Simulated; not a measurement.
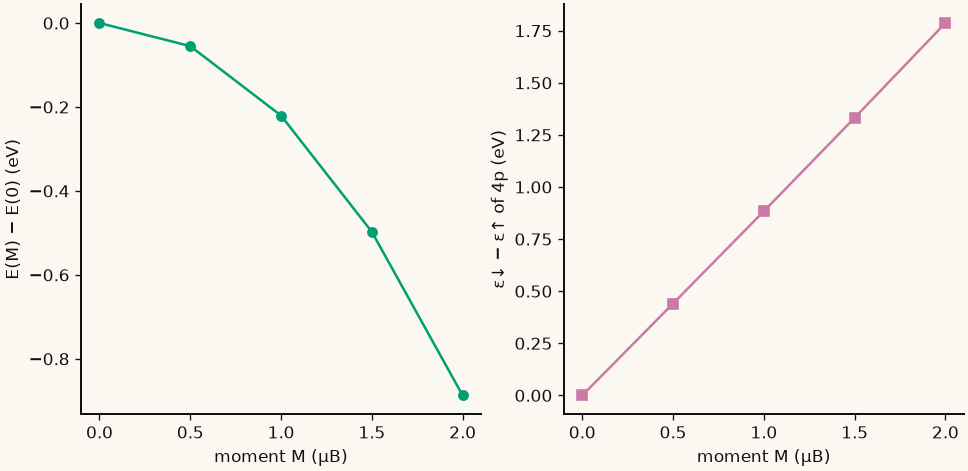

For Br⁺ in [Ar] 3d10 4s2 4p4, the spin moment of the 4p shell is fixed at a series of values. The calculation used the in-house radial solver at this level: non-relativistic Kohn-Sham, PBE, spin-polarised, spherical densities, point nucleus. The plot shows the energy and the exchange splitting.

Q: What is the spin-polarisation energy, and which exchange integral follows?

A: The energy falls with the moment, to −0.887 eV at M = 2 μB, the largest moment run, in line with Hund's first rule (at fractional spins the functional's fractional-spin error adds to the fall). A fit E = −I M²/4 gives an exchange integral I of about 0.89 eV, and the exchange splitting grows nearly in proportion to M, to 1.79 eV (0.89 eV per μB).

Timing: 5 timed runs behind this needed 0.16 to 0.17 s of wall time each (median 0.16 s), on one thread (processor not recorded).
